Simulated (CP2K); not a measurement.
# GFN1-xTB run of CH2FGaO (SMILES F[CH]1[O][GaH]1)

What is the energy difference between two shapes of CH2FGaO at GFN1-xTB? 

The results are computed with CP2K 2026.2.

### Step 1. Starting point

CH2FGaO has 6 atoms, charge 0, and is taken as a singlet. SMILES: `F[CH]1[O][GaH]1`. The shape comes from a force field and isn't a relaxed structure.

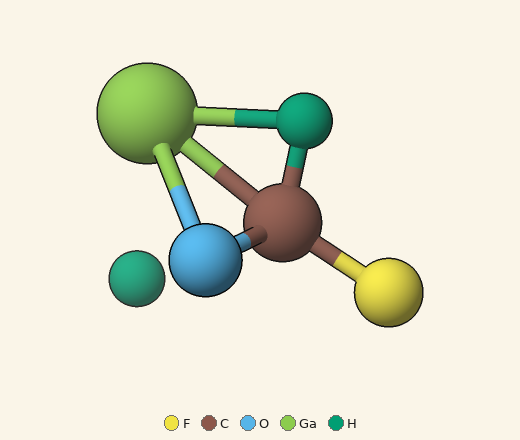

The structure, seen from a chosen angle (fluorine yellow, carbon brown, oxygen blue, gallium green, hydrogen teal).

### Step 2. A single-point energy at GFN1-xTB

Contents of molecule.xyz:

```xyz
6

F     -0.859000     0.258900    -1.489100
C     -0.157800     0.175200    -0.350600
O      1.032800    -0.421700    -0.669900
Ga     0.602500     0.196000     1.350000
H      0.029700     1.175300     0.067200
H     -0.606100    -1.447600     1.046300
```

Contents of molecule.inp:

```
&global
  project_name molecule
  run_type ENERGY
  print_level MEDIUM
&end global

&force_eval
  method QS
  &dft
    charge 0
    multiplicity 1
    &qs
      method XTB
      eps_default 1.0E-10
      &xtb
        gfn_type 1
        check_atomic_charges F
      &end xtb
    &end qs
    &poisson
      periodic NONE
      poisson_solver ANALYTIC
    &end poisson
    &scf
      scf_guess ATOMIC
      eps_scf 1.0E-07
      max_scf 150
      added_mos 8
      &diagonalization
        algorithm STANDARD
      &end diagonalization
      &mixing
        method BROYDEN_MIXING
        alpha 0.2
        nbuffer 8
      &end mixing
      &smear ON
        method FERMI_DIRAC
        electronic_temperature [K] 300
      &end smear
    &end scf
    &print
      &moments
        periodic F
        reference COM
        max_moment 1
      &end moments
      &mo ON
        energies T
        occupation_numbers T
        ndigits 6
        &each
          qs_scf 0
        &end each
        add_last NUMERIC
      &end mo
      &hirshfeld OFF
      &end hirshfeld
    &end print
  &end dft
  ! structure
  &subsys
    ! vacuum box
    &cell
      abc [angstrom] 9.9 10.6 10.8
      periodic NONE
    &end cell
    &topology
      coord_file_name molecule.xyz
      coord_file_format XYZ
      &center_coordinates
      &end center_coordinates
    &end topology
  &end subsys
&end force_eval
```

Command:

```
$ OMP_NUM_THREADS=1 cp2k.psmp -i molecule.inp -o molecule.out
```

The program printed:

```text
CP2K| version string:                                       CP2K version 2026.2
[...]
 GLOBAL| Method name                                                        CP2K
[...]
 GLOBAL| Run type                                                         ENERGY
[...]
                             - Atoms:                                          6
[...]
                             - Spherical basis functions:                     25
[...]
 Number of electrons:                                                         22
[...]
     1 NoMix/Diag. 0.20E+00    0.0     1.68273732       -13.7832819865 -1.38E+01
[...]
    66 Broy./Diag. 0.20E+00    0.0     0.00000006       -14.2114902999  8.18E-08
  *** SCF run converged in    66 steps ***
[...]
  Fermi energy:                                                -0.38771256566352
[...]
 TB_DIPOLE| Moment [Debye]         -1.21065569       2.33883472       3.55975933
 TB_DIPOLE| Derivative [a.u.]       0.00000000       0.00000000       0.00000000
[...]
 ENERGY| Total FORCE_EVAL ( QS ) energy [hartree]            -14.211490299917815
[...]
```

Run time: 0.42 s. Hardware: 1 thread of Arm Neoverse V1, shared host.

### Step 3. The distorted shape at the same level

Contents of molecule.xyz:

```xyz
6

F     -0.869652     0.267392    -1.536658
C     -0.169766     0.175915    -0.356390
O      1.023113    -0.450088    -0.663546
Ga     0.640760     0.233128     1.341133
H      0.014587     1.179577     0.079777
H     -0.640322    -1.427509     1.041103
```

Contents of molecule.inp:

```
&GLOBAL
  PROJECT_NAME molecule
  RUN_TYPE ENERGY
  PRINT_LEVEL MEDIUM
&END GLOBAL

&FORCE_EVAL
  METHOD QUICKSTEP
  &DFT
    CHARGE 0
    MULTIPLICITY 1
    # Quickstep
    &QS
      METHOD XTB
      EPS_DEFAULT 1.0E-10
      &XTB
        GFN_TYPE 1
        CHECK_ATOMIC_CHARGES F
      &END XTB
    &END QS
    &POISSON
      PERIODIC NONE
      POISSON_SOLVER ANALYTIC
    &END POISSON
    # SCF settings
    &SCF
      SCF_GUESS ATOMIC
      EPS_SCF 1.0E-07
      MAX_SCF 150
      ADDED_MOS 8
      &DIAGONALIZATION
        ALGORITHM STANDARD
      &END DIAGONALIZATION
      &MIXING
        METHOD BROYDEN_MIXING
        ALPHA 0.2
        NBUFFER 8
      &END MIXING
      &SMEAR ON
        METHOD FERMI_DIRAC
        ELECTRONIC_TEMPERATURE [K] 300
      &END SMEAR
    &END SCF
    # extra output
    &PRINT
      &MOMENTS
        PERIODIC F
        REFERENCE COM
        MAX_MOMENT 1
      &END MOMENTS
      &MO ON
        ENERGIES T
        OCCUPATION_NUMBERS T
        NDIGITS 6
        &EACH
          QS_SCF 0
        &END EACH
        ADD_LAST NUMERIC
      &END MO
      &HIRSHFELD OFF
      &END HIRSHFELD
    &END PRINT
  &END DFT
  # atoms, cell and kinds
  &SUBSYS
    # box in angstrom
    &CELL
      ABC [angstrom] 9.9 10.6 10.9
      PERIODIC NONE
    &END CELL
    &TOPOLOGY
      COORD_FILE_NAME molecule.xyz
      COORD_FILE_FORMAT XYZ
      &CENTER_COORDINATES
      &END CENTER_COORDINATES
    &END TOPOLOGY
  &END SUBSYS
&END FORCE_EVAL
```

Command:

```
$ OMP_NUM_THREADS=1 cp2k.psmp molecule.inp > molecule.out
```

The program printed:

```text
CP2K| version string:                                       CP2K version 2026.2
[...]
 GLOBAL| Method name                                                        CP2K
[...]
 GLOBAL| Run type                                                         ENERGY
[...]
                             - Atoms:                                          6
[...]
                             - Spherical basis functions:                     25
[...]
 Number of electrons:                                                         22
[...]
     1 NoMix/Diag. 0.20E+00    0.0     1.67589180       -13.7812583388 -1.38E+01
[...]
    80 Broy./Diag. 0.20E+00    0.0     0.00000009       -14.2126111181 -4.59E-09
  *** SCF run converged in    80 steps ***
[...]
  Fermi energy:                                                -0.38962710918781
[...]
 TB_DIPOLE| Moment [Debye]         -1.05987688       2.40484417       3.80975099
 TB_DIPOLE| Derivative [a.u.]       0.00000000       0.00000000       0.00000000
[...]
 ENERGY| Total FORCE_EVAL ( QS ) energy [hartree]            -14.212611118083164
[...]
```

Wall time 0.44 s (1 thread of Arm Neoverse V1, shared host).

### Step 4. Summary of results

Level: GFN1-xTB.

| quantity | value |
| --- | --- |
| first shape: total energy | -14.21149 Eh |
| first shape: dipole moment (from atomic charges alone) | 4.43 D |
| first shape: HOMO energy | -11.27 eV |
| first shape: LUMO energy | -9.83 eV |
| first shape: HOMO–LUMO gap | 1.45 eV |
| first shape: dispersion energy | -3.40 kJ/mol |
| distorted shape: total energy | -14.21261 Eh |
| distorted shape: dipole moment (from atomic charges alone) | 4.63 D |
| distorted shape: HOMO energy | -11.38 eV |
| distorted shape: LUMO energy | -9.82 eV |
| distorted shape: HOMO–LUMO gap | 1.56 eV |
| distorted shape: dispersion energy | -3.42 kJ/mol |
| energy change with the atoms displaced | -0.030 eV |

In words: With the atoms displaced the energy falls by 0.03 eV (2.9 kJ/mol). The first shape isn't relaxed at this level, so the change isn't measured from a minimum.
